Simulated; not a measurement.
**CO on a two-dimensional sheet of MoS₂ of the 1T type: a probe moved over the surface at fixed height**

How does the energy of CO on a two-dimensional sheet of MoS₂ of the 1T type (3 atoms of substrate and one adsorbate in a 1 × 1 cell) change over two coordinates at once? A grid of runs gives the map.

Program: an electronic-structure code. Level of theory: DFT PBE+D3(BJ), scalar-relativistic, plane waves, PAW. These are calculated values, not measurements.

4 further runs of the same task are left out: 4 set aside as unsound or not needed.

## 1. The starting structure

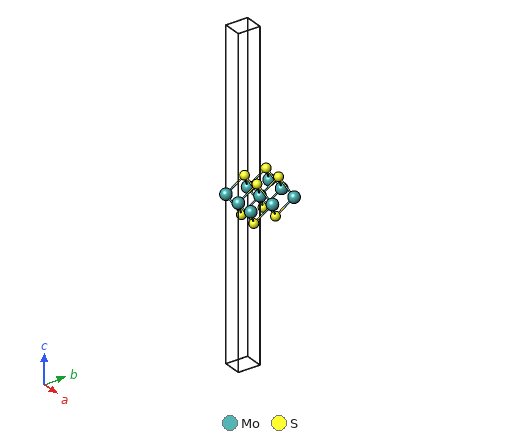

Start, viewed slightly off an axis; molybdenum teal, sulfur yellow. 2×2×1 cells are drawn. Atoms on the faces are drawn again on the opposite ones.

Coordinates:

```cif
data_structure
_symmetry_space_group_name_H-M 'P 1'
_symmetry_Int_Tables_number 1
_cell_length_a 3.1348
_cell_length_b 3.1348
_cell_length_c 32.0000
_cell_angle_alpha 90.000
_cell_angle_beta 90.000
_cell_angle_gamma 120.000
_cell_volume 272.33
loop_
_atom_site_label
_atom_site_type_symbol
_atom_site_fract_x
_atom_site_fract_y
_atom_site_fract_z
_atom_site_occupancy
Mo1 Mo 0.00000 0.00000 0.50000 1
S1 S 0.33333 0.66667 0.55030 1
S2 S 0.66667 0.33333 0.44970 1
```

This sheet was relaxed beforehand with the same method; its gap on the mesh is none (metal).

## 2. Plan of the scan

Atoms count from 1 in the order of the input.

CO (O end down) is moved over the surface cell at a fixed height above a rigid substrate; the origin of the map has the adsorbate above S2; the height is held at 3.40 Å.

The axes are (1) position of O4 along the first surface vector, from above S2: 6 values from 0.000 to 0.833, periodic; (2) position of O4 along the second surface vector, from above S2: 6 values from 0.000 to 0.833, periodic.

Nothing else is relaxed. Points are written as (first, second).

The two vectors of the plane (Å): (3.135, 0.000, 0.000); (-1.567, 2.715, 0.000).

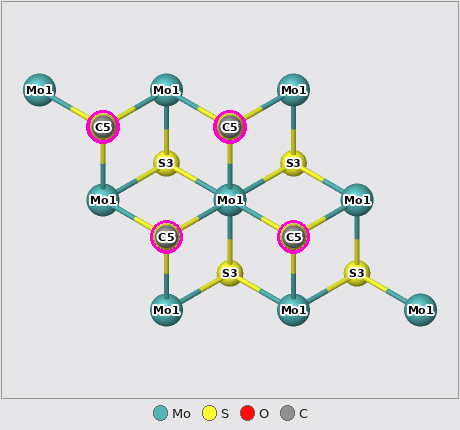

The geometry at (0/6, 0/6) of the map's two axes. Rings mark the moved atoms.

Of the runs on the grid, 8 are shown in the steps below; the others differ only in the two coordinates.

## 3. The run at (0/6, 0/6) of the map's two axes

A dipole layer in the vacuum cancels the field that periodic copies would set up if the slab's two faces differ.

input.yaml

```yaml
crystal:
  lattice:
    - [3.1348070126, 0.0, 0.0]
    - [-1.5674035063, 2.7148225088, 0.0]
    - [0.0, 0.0, 21.7688988493]
  atoms:
    - { symbol: Mo, position: [0.0, 0.0, 0.2576818177] }
    - { symbol: S, position: [0.3333333333, 0.6666666667, 0.3316152507] }
    - { symbol: S, position: [0.6666666667, 0.3333333333, 0.1837483847] }
    - { symbol: O, position: [0.3333333333, 0.6666666667, 0.4878013777] }
    - { symbol: C, position: [0.3333333333, 0.6666666667, 0.5406290383] }
basis:
  ecutwfc: 420
kpoints:
  mp_grid: { grid: [9, 9, 1] }
hamiltonian:
  xc: pbe
  dispersion: d3bj
scf:
  occupations: { method: gaussian, width: 0.1 }
output:
  forces: true
  eigenvalues: true
efield:
  axis: 3
  dipole_correction: true
  ramp_width: 0.04
```

Launch:

```console
dft run input.yaml --threads 1 --pin off --max-ram 3072MiB --backend cpu --events-out ev --progress --plain --runs-dir out
```

What it wrote, shortened:

```text
Warning: RAYON_NUM_THREADS=1 ignored (pool sized by the plan → 1); use --threads N
[...]
Pseudopotentials: kind: paw
Pseudopotential: Mo, paw, valence charge 14, recommended cutoff 420 eV (normal), Mo.paw
Pseudopotential: S, paw, valence charge 6, recommended cutoff 420 eV (normal), S.paw
Pseudopotential: O, paw, valence charge 6, recommended cutoff 420 eV (normal), O.paw
Pseudopotential: C, paw, valence charge 4, recommended cutoff 420 eV (normal), C.paw
Functional definition: PBE
[...]
Crystal: 5 atoms, lattice volume = 185.263 Å³
Basis set: ecut = 420 eV, 3613 PW (Γ), exchange–correlation on 48×48×300 points (8 copies of the dense FFT grid, shifted against one another)
Bands: 23, of which v1, the nominal top of the filled ones, is band 18 counted from 1 (17 counted from 0)
Symmetry: 6 space group operations
Space group: P3m1 (ITA 156), of the structure as read, at distance tolerance 5.7e-5 Å
k-points: 12 of 81 (time reversal used)
[...]
SCF iter   1: F=—  HF=-7579.563130 eV  |F-HF|=—  |Δ(HF+E_count)|=         —  Δρ=4.18e-3  dr2=4.81e-2  ethr=1.77e-3  p=-0.044 e·Å  D=-4.28e-2 V/Å  ΔV_dip=0.93 eV  dr2_dipole=4.36e-3  V_vac-E_F(+/−)=6.15/5.21 eV  ⟨swp⟩=8.7  Hψ=1583  notcnv=0
[...]
SCF iter   8: F=-7579.560571 eV  HF=-7579.560571 eV  |F-HF|=2.81e-9  |Δ(HF+E_count)|=   2.26e-8  Δρ=2.31e-6  dr2=1.32e-8  ethr=2.78e-10  p=-0.019 e·Å  D=-1.82e-2 V/Å  ΔV_dip=0.40 eV  dr2_dipole=3.28e-10  V_vac-E_F(+/−)=5.55/5.15 eV  ⟨swp⟩=8.3  Hψ=1284  notcnv=0
[...]
SCF converged after 8 iterations
Free energy (F): -7579.560571 eV
[...]
E sigma→0 (E₀):  -7579.558276 eV
Entropy (-TS):   -0.004591 eV (-0.918 meV/atom)
Fermi energy:    0.618666 eV
Dipole field:    D = -0.018156 V/Å  (p = -0.018588 e·Å, saw-weighted, corrected)
Work function:   Φ+ = 5.5482 eV   Φ− = 5.1529 eV
Levels:          The Fermi level and band energies are counted from a zero that moves with the ramp; work functions are not
[...]
--- Forces (eV/Å), atoms counted from 1 ---
  atom   1  Mo     0.00000000     0.00000000     0.01043681
  atom   2  S     -0.00000000     0.00000000    -0.06308723
  atom   3  S      0.00000000    -0.00000000     0.03143094
  atom   4  O     -0.00000000     0.00000000     1.62000843
  atom   5  C      0.00000000    -0.00000000    -1.59873441
[...]
--- Band table (eV; the first three rows and the last of 12) ---
  k-point 0: bands = ["-61.0698", "-35.1467", "-35.0081", "-35.0081", "-23.9516", "-14.2868", "-13.1731", "-9.2279", "-5.7980", "-5.6847", "-5.6847", "-4.8561", "-3.0092", "-3.0092", "-2.4137", "-0.4360", "-0.1520", "-0.1520", "0.6425", "0.6425", "3.9194", "3.9194", "4.5714"]
[...]
```

Run time: 3.8 s. Hardware: 1 thread of Intel Xeon Platinum 8124M at 3.00GHz (Skylake/Cascade Lake), shared host; peak memory 0.41 GiB.

This gives work function 5.55 eV (top face), 5.15 eV (bottom face); dipole along +c -0.019 e·Å per cell.

## 4. Changed: occupations.method fermi_dirac, occupations.width 0.05

Changes to input.yaml since step 3:

```diff
@@ -19,3 +19,3 @@
 scf:
-  occupations: { method: gaussian, width: 0.1 }
+  occupations: { method: fermi_dirac, width: 0.05 }
 output:
```

Launch:

```console
dft run input.yaml --threads 1 --pin off --max-ram 3072MiB --backend cpu --events-out ev --progress --plain --runs-dir out
```

What it wrote, shortened:

```text
Warning: RAYON_NUM_THREADS=1 ignored (pool sized by the plan → 1); use --threads N
[...]
[... 6 set-up lines as earlier in the session ...]
[...]
Crystal: 5 atoms, lattice volume = 185.263 Å³
Basis set: ecut = 420 eV, 3613 PW (Γ), exchange–correlation on 48×48×300 points (8 copies of the dense FFT grid, shifted against one another)
Bands: 23, of which v1, the nominal top of the filled ones, is band 18 counted from 1 (17 counted from 0)
[... 2 set-up lines as earlier in the session ...]
[...]
SCF converged after 8 iterations
Free energy (F): -7579.562140 eV
[...]
E sigma→0 (E₀):  -7579.558024 eV
Entropy (-TS):   -0.008232 eV (-1.646 meV/atom)
Fermi energy:    0.616297 eV
Dipole field:    D = -0.018163 V/Å  (p = -0.018596 e·Å, saw-weighted, corrected)
Work function:   Φ+ = 5.5507 eV   Φ− = 5.1553 eV
Levels:          The Fermi level and band energies are counted from a zero that moves with the ramp; work functions are not
[...]
--- Forces (eV/Å), atoms counted from 1 ---
  atom   1  Mo     0.00000000     0.00000000     0.01021035
  atom   2  S     -0.00000000     0.00000000    -0.06084137
  atom   3  S      0.00000000    -0.00000000     0.02942070
  atom   4  O      0.00000000     0.00000000     1.61998905
  atom   5  C      0.00000000    -0.00000000    -1.59873189
[...]
--- Band table (eV; the first three rows and the last of 12) ---
[... band rows left out ...]
[...]
```

Wall time 4 s (1 thread of Intel Xeon Platinum 8124M at 3.00GHz (Skylake/Cascade Lake), shared host); peak memory 0.41 GiB.

```csv
run,ending,energy change,gap (eV),force (eV/Å),cycles,time
step 3,converged,0,0.00,1.62,8,3.8 s
variant,converged,+0.1 meV/atom (σ→0),0.00,1.62,8,4 s
```

Changing the smearing hardly moves the energy: +0.1 meV/atom.

## 5. The run at (0/6, 2/6) of the map's two axes

Changes to input.yaml since step 3:

```diff
@@ -9,4 +9,4 @@
     - { symbol: S, position: [0.6666666667, 0.3333333333, 0.1837483847] }
-    - { symbol: O, position: [0.3333333333, 0.6666666667, 0.4878013777] }
-    - { symbol: C, position: [0.3333333333, 0.6666666667, 0.5406290383] }
+    - { symbol: O, position: [0.3333333333, 1.0, 0.4878013777] }
+    - { symbol: C, position: [0.3333333333, 1.0, 0.5406290383] }
 basis:
```

Launch:

```console
dft run input.yaml --threads 1 --pin off --max-ram 3072MiB --backend cpu --events-out ev --progress --plain --runs-dir out
```

What it wrote, shortened:

```text
[...]
SCF converged after 8 iterations
Free energy (F): -7579.570879 eV
[...]
E sigma→0 (E₀):  -7579.568593 eV
Entropy (-TS):   -0.004571 eV (-0.914 meV/atom)
Fermi energy:    0.591426 eV
Dipole field:    D = -0.020866 V/Å  (p = -0.021363 e·Å, saw-weighted, corrected)
Work function:   Φ+ = 5.6060 eV   Φ− = 5.1517 eV
Levels:          The Fermi level and band energies are counted from a zero that moves with the ramp; work functions are not
[...]
--- Forces (eV/Å), atoms counted from 1 ---
  atom   1  Mo     0.00166786    -0.00121741     0.01443183
  atom   2  S      0.00531139    -0.00787049    -0.02803597
  atom   3  S     -0.00009428    -0.00042620     0.03275293
  atom   4  O     -0.00890554     0.01171000     1.58211421
  atom   5  C      0.00202040    -0.00219645    -1.60133130
[...]
--- Band table (eV; the first three rows and the last of 41) ---
  k-point 0: bands = ["-61.0978", "-35.1743", "-35.0362", "-35.0360", "-23.9226", "-14.3138", "-13.1997", "-9.1988", "-5.8244", "-5.6560", "-5.6554", "-4.8267", "-3.0372", "-3.0371", "-2.4424", "-0.4649", "-0.1799", "-0.1798", "0.6152", "0.6154", "3.8927", "3.8928", "4.6006"]
[...]
```

It took 12 s on 1 thread of Intel Xeon Platinum 8124M at 3.00GHz (Skylake/Cascade Lake), shared host; peak memory 0.48 GiB.

This gives work function 5.61 eV (top face), 5.15 eV (bottom face); dipole along +c -0.021 e·Å per cell.

## 6. Point (2/6, 4/6) of the map's two axes

Changes to input.yaml since step 5:

```diff
@@ -9,4 +9,4 @@
     - { symbol: S, position: [0.6666666667, 0.3333333333, 0.1837483847] }
-    - { symbol: O, position: [0.3333333333, 1.0, 0.4878013777] }
-    - { symbol: C, position: [0.3333333333, 1.0, 0.5406290383] }
+    - { symbol: O, position: [0.6666666667, 1.3333333333, 0.4878013777] }
+    - { symbol: C, position: [0.6666666667, 1.3333333333, 0.5406290383] }
 basis:
@@ -23,2 +23,6 @@
   eigenvalues: true
+  write_density: true
+  write_potential: true
+  elf: true
+  volumetric_format: npy
 efield:
```

Launch:

```console
dft run input.yaml --threads 1 --pin off --max-ram 3072MiB --backend cpu --events-out ev --progress --plain --runs-dir out
```

What it wrote:

```text
[... 40 lines left out ...]
SCF 1 converged in 8 iterations: F = -7579.574870 eV  dr2 = 7.79e-8
WARN: The output density's exchange-correlation potential varies sharply where the density is thin. Do not read a vacuum level from v_tot or v_xc, or from such a field of the output density. On a cell that repeats whose density bears no net charge and no dipole along the vacuum's axis use v_es (v_loc + v_h of the components); under efield.dipole_correction with no amplitude use v_es + v_field, which holds any external_charges[].barrier, or the levels of the report's work_function block, which leave it out; under a non-zero efield.amplitude the vacuum is tilted and has no level; on a cell that repeats and bears such a dipole with no correction it is tilted too, and efield.dipole_correction with no amplitude gives each side of its ramp a level where efield: is served; in a cell that repeats whose density bears a net charge (total_charge, or a fill off its count) it is curved and has none; of a slab under crystal.periodic whose density bears no net charge use v_es, which has a level on each side, short of where the two are joined; of another it falls or rises all the way out and has none; of a slab beside external_charges read slab_vacuum_level instead, which it has where they leave it neutral. The grid or the basis barely resolves most such structure, and the values can differ between equally converged runs; as a rule a tighter scf.convergence.dr2_threshold does not remove it. Where the density itself ripples (under the LDA too) a higher basis.ecutwfc lessens it. The files hold the spikes' plane waves up to the density's cutoff. Files: v_tot_of_output_density and the like, and their columns of v_z.tsv (output.write_potential); v_xc_of_output_density and the like, and their columns of v_comp_z.tsv (output.write_potential_components). Measured: with its Gaussian average of σ = 0.25 Å subtracted twice, the exchange-correlation potential is over 0.1 eV at 1 of the grid points where the equally averaged density (valence and model cores) is under 1e-3 e/Å³, and 0.111 eV at the most among them, at an averaged density of 1.9e-7 e/Å³. See output.write_potential in the manual, Limitations
SCF converged after 8 iterations
Free energy (F): -7579.574870 eV
Harris-Foulkes:  -7579.574870 eV  (|F-HF|=6.41e-8)
Internal energy: -7579.570322 eV  (E = F + TS)
E sigma→0 (E₀):  -7579.572596 eV
Entropy (-TS):   -0.004548 eV (-0.910 meV/atom)
Fermi energy:    0.586258 eV
Dipole field:    D = -0.021383 V/Å  (p = -0.021892 e·Å, saw-weighted, corrected)
Work function:   Φ+ = 5.6166 eV   Φ− = 5.1512 eV
Levels:          The Fermi level and band energies are counted from a zero that moves with the ramp; work functions are not
--- Per-component energies (eV) ---
  E_band       = -525.243795
  E_kinetic    = 908.761385
  E_local      = -19816.893155  (includes V_loc(G=0)·N_el)
  E_nonlocal   = 277.131105
  E_hartree    = 9426.460458
  E_xc         = -495.444409
  E_vxc        = -551.805646  (∫ρ·V_xc dr)
  E_paw        = -4658.061664  (= ΣΔE_a)
  E_vpaw       = -194.789065  (= ΣTr[D̂ρ^β])
  E_aug_tail   = 0.002473  (compensation charges beyond the density's cutoff)
  E_efield     = 0.000234  (sawtooth field / dipole correction)
  E_vefield    = -0.581256  (∫n·V_field dr)
  E_ewald      = 6779.632187
  E_disp       = -1.158936  (pairwise vdW)
  E_smearing   = -0.004548  (= −TS)
  E_closure    = -0.000000  (closes the sum)
  Σ components = -7579.574870   (vs F -7579.574870, Δ=0.00e0)
--- Forces (eV/Å), atoms counted from 1 ---
  atom   1  Mo     0.00000000     0.00000000     0.01632116
  atom   2  S     -0.00000000     0.00000000    -0.01475593
  atom   3  S      0.00000000    -0.00000000     0.03344058
  atom   4  O      0.00000000     0.00000000     1.56939152
  atom   5  C      0.00000000    -0.00000000    -1.60455025
  max |Σ_I F_I| component: 1.53e-4 eV/Å
--- Band table (eV; the first three rows and the last of 12) ---
  k-point 0: bands = ["-61.1040", "-35.1802", "-35.0425", "-35.0425", "-23.9169", "-14.3198", "-13.2056", "-9.1924", "-5.8304", "-5.6499", "-5.6499", "-4.8209", "-3.0435", "-3.0435", "-2.4498", "-0.4720", "-0.1860", "-0.1860", "0.6092", "0.6092", "3.8867", "3.8867", "4.6066"]
  k-point 1: bands = ["-61.0987", "-35.1702", "-35.0934", "-35.0541", "-23.8913", "-14.1197", "-13.1319", "-9.1396", "-5.9651", "-5.6901", "-5.5675", "-4.5724", "-3.7851", "-2.9361", "-1.9481", "-1.2120", "-0.7363", "-0.4388", "0.8295", "1.1083", "3.3334", "3.8024", "4.2316"]
  k-point 2: bands = ["-61.0853", "-35.2205", "-35.1446", "-35.0834", "-23.8258", "-13.5741", "-12.9276", "-9.0032", "-6.5044", "-5.7904", "-4.9954", "-4.4464", "-4.1371", "-3.1953", "-2.8373", "-1.6528", "-1.1647", "-0.7464", "1.0779", "1.4966", "3.0847", "3.3792", "3.7995"]
  k-point 11: bands = ["-61.0530", "-35.3372", "-35.3372", "-35.0833", "-23.6640", "-12.0738", "-12.0722", "-8.6643", "-6.8011", "-6.8005", "-5.0437", "-5.0431", "-4.8595", "-3.2676", "-3.2626", "-3.1956", "-3.1382", "1.0838", "1.0878", "1.6890", "2.4941", "2.4961", "3.9345"]
```

It took 5.5 s on 1 thread of Intel Xeon Platinum 8124M at 3.00GHz (Skylake/Cascade Lake), shared host; peak memory 0.42 GiB.

This gives work function 5.62 eV (top face), 5.15 eV (bottom face); dipole along +c -0.022 e·Å per cell.

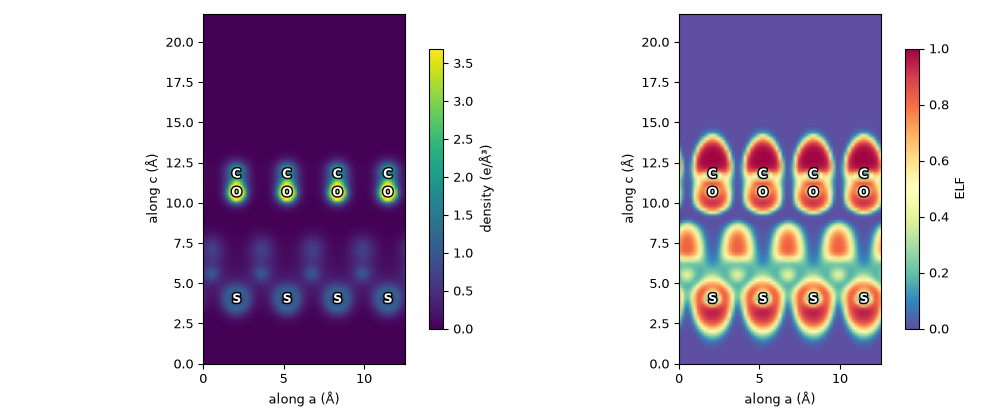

Density (left) and ELF (right) in a lattice plane of the grid's cell (edges 3.13 and 21.77 Å, at 0.333 of the third edge), which holds S and O and C. Only atoms in the plane are labelled; the density scale stops at 3.69 e/Å³. Both are smooth fields of the valence electrons: close to the nuclei they are not physical.

Maxima of ELF outside the ion cores: 1.00 beside C, off the lines to its neighbours, 0.8 Å from C; 0.95 beside S, off the lines to its neighbours, 0.8 Å from S; 0.92 beside O, off the lines to its neighbours, 0.6 Å from O.

## 7. The run at (4/6, 2/6) of the map's two axes

Changes to input.yaml since step 6:

```diff
@@ -9,4 +9,4 @@
     - { symbol: S, position: [0.6666666667, 0.3333333333, 0.1837483847] }
-    - { symbol: O, position: [0.6666666667, 1.3333333333, 0.4878013777] }
-    - { symbol: C, position: [0.6666666667, 1.3333333333, 0.5406290383] }
+    - { symbol: O, position: [1.0, 1.0, 0.4878013777] }
+    - { symbol: C, position: [1.0, 1.0, 0.5406290383] }
 basis:
@@ -23,6 +23,2 @@
   eigenvalues: true
-  write_density: true
-  write_potential: true
-  elf: true
-  volumetric_format: npy
 efield:
```

Launch:

```console
dft run input.yaml --threads 1 --pin off --max-ram 3072MiB --backend cpu --events-out ev --progress --plain --runs-dir out
```

What it wrote, shortened:

```text
Warning: RAYON_NUM_THREADS=1 ignored (pool sized by the plan → 1); use --threads N
[...]
[... 6 set-up lines as earlier in the session ...]
[...]
Crystal: 5 atoms, lattice volume = 185.263 Å³
Basis set: ecut = 420 eV, 3613 PW (Γ), exchange–correlation on 48×48×300 points (8 copies of the dense FFT grid, shifted against one another)
Bands: 23, of which v1, the nominal top of the filled ones, is band 18 counted from 1 (17 counted from 0)
[... 2 set-up lines as earlier in the session ...]
[...]
SCF converged after 8 iterations
Free energy (F): -7579.576645 eV
[...]
E sigma→0 (E₀):  -7579.574356 eV
Entropy (-TS):   -0.004578 eV (-0.916 meV/atom)
Fermi energy:    0.572035 eV
Dipole field:    D = -0.022705 V/Å  (p = -0.023246 e·Å, saw-weighted, corrected)
Work function:   Φ+ = 5.6464 eV   Φ− = 5.1521 eV
Levels:          The Fermi level and band energies are counted from a zero that moves with the ramp; work functions are not
[...]
--- Forces (eV/Å), atoms counted from 1 ---
  atom   1  Mo     0.00000000     0.00000000     0.01597658
  atom   2  S      0.00000000     0.00000000    -0.00890208
  atom   3  S     -0.00000000    -0.00000000     0.03320732
  atom   4  O      0.00000000     0.00000000     1.56103203
  atom   5  C      0.00000000    -0.00000000    -1.60129700
[...]
--- Band table (eV; the first three rows and the last of 12) ---
[... band rows left out ...]
[...]
```

It took 3.9 s on 1 thread of Intel Xeon Platinum 8124M at 3.00GHz (Skylake/Cascade Lake), shared host; peak memory 0.41 GiB.

This gives work function 5.65 eV (top face), 5.15 eV (bottom face); dipole along +c -0.023 e·Å per cell.

## 8. Point (0/6, 1/6) of the map's two axes

Changes to input.yaml since step 7:

```diff
@@ -9,4 +9,4 @@
     - { symbol: S, position: [0.6666666667, 0.3333333333, 0.1837483847] }
-    - { symbol: O, position: [1.0, 1.0, 0.4878013777] }
-    - { symbol: C, position: [1.0, 1.0, 0.5406290383] }
+    - { symbol: O, position: [0.3333333333, 0.8333333333, 0.4878013777] }
+    - { symbol: C, position: [0.3333333333, 0.8333333333, 0.5406290383] }
 basis:
```

Launch:

```console
dft run input.yaml --threads 1 --pin off --max-ram 3072MiB --backend cpu --events-out ev --progress --plain --runs-dir out
```

What it wrote, shortened:

```text
Warning: RAYON_NUM_THREADS=1 ignored (pool sized by the plan → 1); use --threads N
[...]
[... 6 set-up lines as earlier in the session ...]
[...]
Crystal: 5 atoms, lattice volume = 185.263 Å³
Basis set: ecut = 420 eV, 3613 PW (Γ), exchange–correlation on 48×48×300 points (8 copies of the dense FFT grid, shifted against one another)
Bands: 23, of which v1, the nominal top of the filled ones, is band 18 counted from 1 (17 counted from 0)
Symmetry: 1 space group operations
Space group: P1 (ITA 1), of the structure as read, at distance tolerance 5.7e-5 Å
[...]
SCF converged after 8 iterations
Free energy (F): -7579.564048 eV
[...]
E sigma→0 (E₀):  -7579.561757 eV
Entropy (-TS):   -0.004584 eV (-0.917 meV/atom)
Fermi energy:    0.609279 eV
Dipole field:    D = -0.019102 V/Å  (p = -0.019558 e·Å, saw-weighted, corrected)
Work function:   Φ+ = 5.5682 eV   Φ− = 5.1524 eV
Levels:          The Fermi level and band energies are counted from a zero that moves with the ramp; work functions are not
[...]
--- Forces (eV/Å), atoms counted from 1 ---
  atom   1  Mo     0.00120964    -0.00148938     0.01179694
  atom   2  S      0.00507768    -0.00835747    -0.05113876
  atom   3  S      0.00007456    -0.00035081     0.03188643
  atom   4  O     -0.00811271     0.01277109     1.60693125
  atom   5  C      0.00175109    -0.00257398    -1.59953211
[...]
--- Band table (eV; the first three rows and the last of 41) ---
[... band rows left out ...]
[...]
```

Wall time 12 s (1 thread of Intel Xeon Platinum 8124M at 3.00GHz (Skylake/Cascade Lake), shared host); peak memory 0.48 GiB.

Read from this run: work function 5.57 eV (top face), 5.15 eV (bottom face); dipole along +c -0.020 e·Å per cell.

(Part 1 of 2 ends here.)
